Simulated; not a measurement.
System: AlTl$_{2}$PdC$_{6}$N$_{6}$.

AlTl$_{2}$PdC$_{6}$N$_{6}$, 64 atoms, a = 11.15 Å, b = 11.15 Å, c = 11.15 Å, α = 90.00°, β = 90.00°, γ = 90.00°.

Space group Fm-3m; a structure generated by program, which may or may not match a known phase; spin-polarised.

Theory: DFT PBE, scalar-relativistic, plane waves, PAW.

Predict the valence pseudo-density, electron localisation function and spin density between the atoms.

C–N (1.17 Å): ρ is about 3.5 e/Å³ halfway; the ELF peaks at about 0.85 between the atoms.
Al–C (2.08 Å): the density is about 0.52 e/Å³ at the midpoint; the ELF peaks at about 1 between the atoms.
Pd–N (2.33 Å): ρ at the midpoint is about 0.39 e/Å³; the ELF peaks at about 0.90 in the valence shell of N, 0.6 Å from its nucleus, and drops to about 0.10 between the two atoms.
Tl–N (3.97 Å): the density is about 0.02 e/Å³ at the midpoint; the ELF is about 0 at the midpoint: no shared electron pair shows on this line.
The largest spin moments sit on Pd: +0.9 μB (×4) in one cell of 64 atoms: parallel main moments, as they must be, since the calculation's own cell holds one magnetic site. The cell of the calculation (16 atoms) carries 1.1 μB of net spin moment.

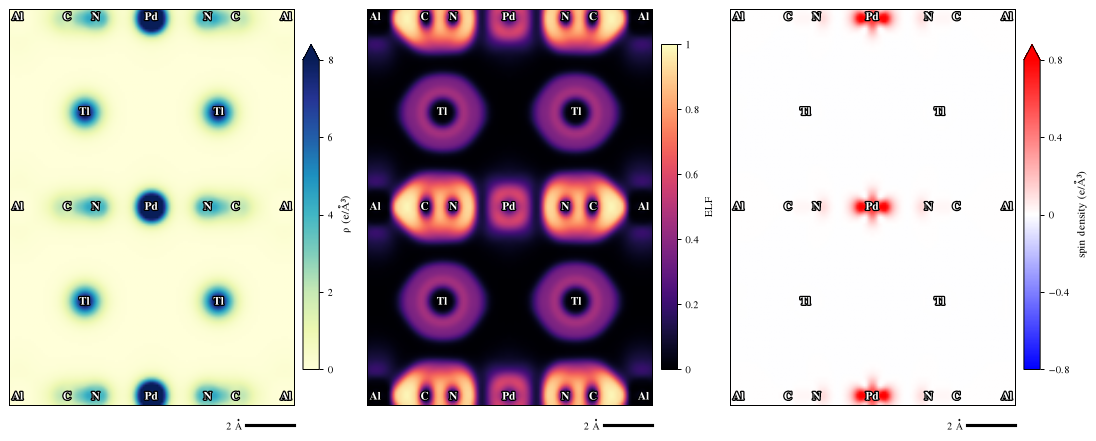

Computed valence pseudo-density, electron localisation function and spin density on the (011) plane of the conventional cell, in this order. 

The density is the valence pseudo-density of a PAW calculation; it isn't the true density close to the nuclei.

Time and hardware: the PBE cell relaxation behind this (16 atoms in its input) took 69 s of wall time on one thread of Intel Xeon 6975P-C (Granite Rapids), with a peak memory of 1.1 GiB. Launch command: `dft run input.yaml --threads 1 --pin off --max-ram 2560MiB --backend cpu --events-out ev --progress --plain --runs-dir out`. The host was shared, so the time is rough. The program was a development build.
